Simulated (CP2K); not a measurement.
# C2H7N (ethanamine): HF/3-21G

What is the vertical ionisation energy of C2H7N (ethanamine) at HF/3-21G? 

The calculation is run with CP2K 2026.2.

3 further runs of the same task are left out: 3 set aside as unsound or not needed.

**1. The system as given**

C2H7N has 10 atoms, charge 0, and is taken as a singlet. As SMILES, `CCN`. The shape is that of a PBE0-D4/def2-TZVP optimisation. This is one conformer, not always the lowest.

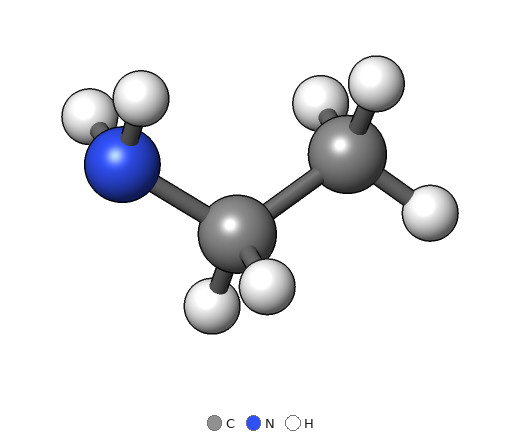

The structure, seen from a chosen angle (carbon grey, nitrogen blue, hydrogen white).

**2. The energy at HF/3-21G**

Input file molecule.xyz:

```xyz
10

C     -0.786000     0.493000    -0.521100
C      0.079100    -0.652700    -0.018000
N      1.196800    -0.274900     0.831400
H     -1.603400     0.130900    -1.151600
H     -0.194800     1.198600    -1.112400
H     -1.227000     1.045500     0.313900
H      0.480900    -1.211500    -0.869300
H     -0.539300    -1.362800     0.540400
H      0.864200     0.221000     1.650200
H      1.812700     0.361800     0.339500
```

Input file run.inp:

```
&GLOBAL
  PROJECT run
  RUN_TYPE ENERGY
  PRINT_LEVEL MEDIUM
&END GLOBAL
&FORCE_EVAL
  METHOD QS
  &DFT
    BASIS_SET_FILE_NAME ./3_21g.basis
    POTENTIAL_FILE_NAME POTENTIAL
    CHARGE 0
    MULTIPLICITY 1
    &QS
      METHOD GAPW
      EPS_DEFAULT 1.0E-10
    &END QS
    &MGRID
      CUTOFF 280
      REL_CUTOFF 50
      NGRIDS 4
    &END MGRID
    &POISSON
      PERIODIC NONE
      POISSON_SOLVER MULTIPOLE
    &END POISSON
    &SCF
      SCF_GUESS ATOMIC
      EPS_SCF 1.0E-07
      MAX_SCF 80
      ADDED_MOS 5
      &DIAGONALIZATION
        ALGORITHM STANDARD
      &END DIAGONALIZATION
      &MIXING
        METHOD DIRECT_P_MIXING
        ALPHA 0.4
      &END MIXING
    &END SCF
    &XC
      &XC_FUNCTIONAL NONE
      &END XC_FUNCTIONAL
      &HF
        FRACTION 1
        &SCREENING
          EPS_SCHWARZ 1.0E-10
          SCREEN_ON_INITIAL_P F
        &END SCREENING
        &INTERACTION_POTENTIAL
          POTENTIAL_TYPE COULOMB
        &END INTERACTION_POTENTIAL
        &MEMORY
          MAX_MEMORY 1050
        &END MEMORY
      &END HF
    &END XC
    &PRINT
      &MOMENTS
        PERIODIC F
        REFERENCE COM
        MAX_MOMENT 1
      &END MOMENTS
      &MO ON
        ENERGIES T
        OCCUPATION_NUMBERS T
        NDIGITS 6
        &EACH
          QS_SCF 0
        &END EACH
        ADD_LAST NUMERIC
      &END MO
      &LOWDIN ON
      &END LOWDIN
      &HIRSHFELD OFF
      &END HIRSHFELD
      &MO_MOLDEN ON
        NDIGITS 8
      &END MO_MOLDEN
    &END PRINT
  &END DFT
  &SUBSYS
    &CELL
      ABC [angstrom] 10.4 9.6 9.8
      PERIODIC NONE
    &END CELL
    &TOPOLOGY
      COORD_FILE_NAME molecule.xyz
      COORD_FILE_FORMAT XYZ
      &CENTER_COORDINATES
      &END CENTER_COORDINATES
    &END TOPOLOGY
    &KIND C
      BASIS_SET 3-21G
      POTENTIAL ALL
      LEBEDEV_GRID 194
      RADIAL_GRID 100
    &END KIND
    &KIND N
      BASIS_SET 3-21G
      POTENTIAL ALL
      LEBEDEV_GRID 194
      RADIAL_GRID 100
    &END KIND
    &KIND H
      BASIS_SET 3-21G
      POTENTIAL ALL
      LEBEDEV_GRID 194
      RADIAL_GRID 100
    &END KIND
  &END SUBSYS
&END FORCE_EVAL
```

On the command line:

```sh
$ OMP_NUM_THREADS=1 cp2k.psmp run.inp > run.out
```

Standard output, cut to the lines that bear on the results:

```text
CP2K| version string:                                       CP2K version 2026.2
[...]
 GLOBAL| Method name                                                        CP2K
[...]
 GLOBAL| Run type                                                         ENERGY
[...]
 DFT| Spin restricted Kohn-Sham (RKS) calculation                            RKS
 DFT| Multiplicity                                                             1
[...]
 DFT| Charge                                                                   0
[...]
 QS| Method:                                                                GAPW
[...]
 QS| Density cutoff [a.u.]:                                                140.0
[...]
 QS| Relative density cutoff [a.u.]:                                        25.0
[...]
                             - Atoms:                                         10
[...]
                             - Spherical basis functions:                     41
[...]
 Number of electrons:                                                         26
[...]
     1 P_Mix/Diag. 0.40E+00    0.6     0.47118304      -134.4930797044 -1.34E+02
[...]
    16 DIIS/Diag.  0.18E-06    0.3     0.00000004      -133.5029251825 -2.84E-14
  *** SCF run converged in    16 steps ***
[...]
  Overlap energy of the core charge distribution:               0.00000439123380
  Self energy of the core charge distribution:               -115.89838769337275
  Core Hamiltonian energy:                                    -17.84259265869478
  Hartree energy:                                              44.21505742174242
  Exchange-correlation energy:                                  0.00000000000000
  Hartree-Fock Exchange energy:                               -19.41773468273278
[...]
                     Mulliken Population Analysis
 #  Atom  Element  Kind  Atomic population                           Net charge
       1     C        1          6.605721                             -0.605721
       2     C        1          6.213811                             -0.213811
       3     N        2          7.758739                             -0.758739
       4     H        3          0.800918                              0.199082
       5     H        3          0.808193                              0.191807
       6     H        3          0.808325                              0.191675
       7     H        3          0.785205                              0.214795
       8     H        3          0.785221                              0.214779
       9     H        3          0.716960                              0.283040
      10     H        3          0.716907                              0.283093
 # Total charge                             26.000000                 -0.000000
[...]
  Dipole moment [Debye]
    X= -0.8496479E+00 Y=  0.1375593E+01 Z= -0.4672129E+00  Total=      1.6829872
 ENERGY| Total FORCE_EVAL ( QS ) energy [hartree]           -133.502925182488980
[...]
```

Run time: 7.2 s. Hardware: 1 thread of Intel Xeon Platinum 8375C at 2.90GHz (Ice Lake), shared host; peak memory 0.55 GiB.

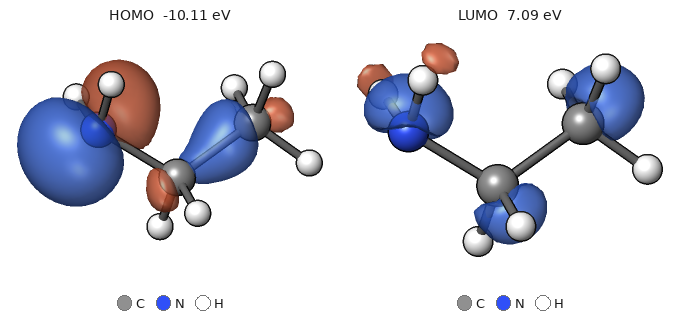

Frontier orbitals of this run, surfaces at ±0.2 Å^-3/2.

**3. The doublet cation, same level**

Input file calc.inp:

```
&GLOBAL
   PROJECT calc
   RUN_TYPE ENERGY
   PRINT_LEVEL MEDIUM
&END GLOBAL

&FORCE_EVAL
   METHOD QUICKSTEP
   &DFT
      BASIS_SET_FILE_NAME ./3_21g.basis
      POTENTIAL_FILE_NAME POTENTIAL
      CHARGE 1
      MULTIPLICITY 2
      LSD T
      # Quickstep
      &QS
         METHOD GAPW
         EPS_DEFAULT 1.0E-10
      &END QS
      # real-space grids
      &MGRID
         CUTOFF 280
         REL_CUTOFF 50
         NGRIDS 4
      &END MGRID
      # cluster boundary conditions
      &POISSON
         PERIODIC NONE
         POISSON_SOLVER MULTIPOLE
      &END POISSON
      # self-consistent field
      &SCF
         SCF_GUESS ATOMIC
         EPS_SCF 1.0E-06
         MAX_SCF 40
         &OT
            MINIMIZER CG
            PRECONDITIONER FULL_ALL
         &END OT
         &OUTER_SCF
            EPS_SCF 1.0E-06
            MAX_SCF 8
         &END OUTER_SCF
      &END SCF
      # functional
      &XC
         &XC_FUNCTIONAL NONE
         &END XC_FUNCTIONAL
         &HF
            FRACTION 1
            &SCREENING
               EPS_SCHWARZ 1.0E-10
            &END SCREENING
            &MEMORY
               MAX_MEMORY 1050
            &END MEMORY
         &END HF
      &END XC
      # extra output
      &PRINT
         &MOMENTS
            PERIODIC F
            REFERENCE COM
            MAX_MOMENT 1
         &END MOMENTS
         &MO_CUBES
            NLUMO 5
            NHOMO -1
            WRITE_CUBE F
         &END MO_CUBES
         &LOWDIN ON
         &END LOWDIN
         &HIRSHFELD OFF
         &END HIRSHFELD
      &END PRINT
   &END DFT
   &SUBSYS
      &CELL
         ABC 10.4 9.6 9.8
         PERIODIC NONE
      &END CELL
      &COORD
         C     -0.786000     0.493000    -0.521100
         C      0.079100    -0.652700    -0.018000
         N      1.196800    -0.274900     0.831400
         H     -1.603400     0.130900    -1.151600
         H     -0.194800     1.198600    -1.112400
         H     -1.227000     1.045500     0.313900
         H      0.480900    -1.211500    -0.869300
         H     -0.539300    -1.362800     0.540400
         H      0.864200     0.221000     1.650200
         H      1.812700     0.361800     0.339500
      &END COORD
      &TOPOLOGY
         &CENTER_COORDINATES
         &END CENTER_COORDINATES
      &END TOPOLOGY
      &KIND C
         BASIS_SET 3-21G
         POTENTIAL ALL
         LEBEDEV_GRID 194
         RADIAL_GRID 100
      &END KIND
      &KIND N
         BASIS_SET 3-21G
         POTENTIAL ALL
         LEBEDEV_GRID 194
         RADIAL_GRID 100
      &END KIND
      &KIND H
         BASIS_SET 3-21G
         POTENTIAL ALL
         LEBEDEV_GRID 194
         RADIAL_GRID 100
      &END KIND
   &END SUBSYS
&END FORCE_EVAL
```

On the command line:

```sh
$ OMP_NUM_THREADS=1 cp2k.psmp -i calc.inp > calc.out 2>&1
```

Standard output, cut to the lines that bear on the results:

```text
CP2K| version string:                                       CP2K version 2026.2
[...]
 GLOBAL| Method name                                                        CP2K
[...]
 GLOBAL| Run type                                                         ENERGY
[...]
 DFT| Spin unrestricted (spin-polarized) Kohn-Sham calculation               UKS
 DFT| Multiplicity                                                             2
[...]
 DFT| Charge                                                                   1
[...]
 QS| Method:                                                                GAPW
[...]
 QS| Density cutoff [a.u.]:                                                140.0
[...]
 QS| Relative density cutoff [a.u.]:                                        25.0
[...]
                             - Atoms:                                         10
[...]
                             - Spherical basis functions:                     41
[...]
 Number of electrons:                                                         13
[...]
     1 OT CG       0.15E+00    0.7     0.13742042      -127.7696882588 -1.28E+02
[...]
    34 OT CG       0.62E+00    0.5     0.00000070      -133.2130152534 -3.70E-10
  *** SCF run converged in    34 steps ***
[...]
  Overlap energy of the core charge distribution:               0.00000439123380
  Self energy of the core charge distribution:               -115.89838769337275
  Core Hamiltonian energy:                                    -18.22802418866701
  Hartree energy:                                              44.57944233537826
  Exchange-correlation energy:                                  0.00000000000000
  Hartree-Fock Exchange energy:                               -19.10122102076372
[...]
  Dipole moment [Debye]
    X=  0.2132118E+01 Y=  0.6664082E+00 Z=  0.1615494E+01  Total=      2.7567826
[...]
 HOMO - LUMO gap [eV] :   13.358923
 ENERGY| Total FORCE_EVAL ( QS ) energy [hartree]           -133.213015253367473
[...]
```

It took 32 s on 1 thread of Intel Xeon Platinum 8375C at 2.90GHz (Ice Lake), shared host; peak memory 0.57 GiB.

**4. Summary of results**

Level: HF/3-21G.

| quantity | value |
| --- | --- |
| singlet C2H7N: total energy | -133.50293 Eh |
| singlet C2H7N: dipole moment | 1.68 D |
| singlet C2H7N: HOMO energy | -10.11 eV |
| singlet C2H7N: LUMO energy | 7.09 eV |
| singlet C2H7N: HOMO–LUMO gap | 17.19 eV |
| doublet cation: total energy | -133.21302 Eh |
| doublet cation: HOMO energy (highest over α and β) | -19.15 eV |
| doublet cation: LUMO energy (lowest over α and β) | -5.79 eV |
| doublet cation: ⟨S²⟩ | 0.760 |
| vertical ionisation energy (to the doublet cation) | 7.889 eV |

In words: The vertical ionisation energy comes to 7.89 eV (182 kcal/mol). −ε(HOMO) before ionisation, 10.11 eV, is 2.22 eV above this ionisation energy.
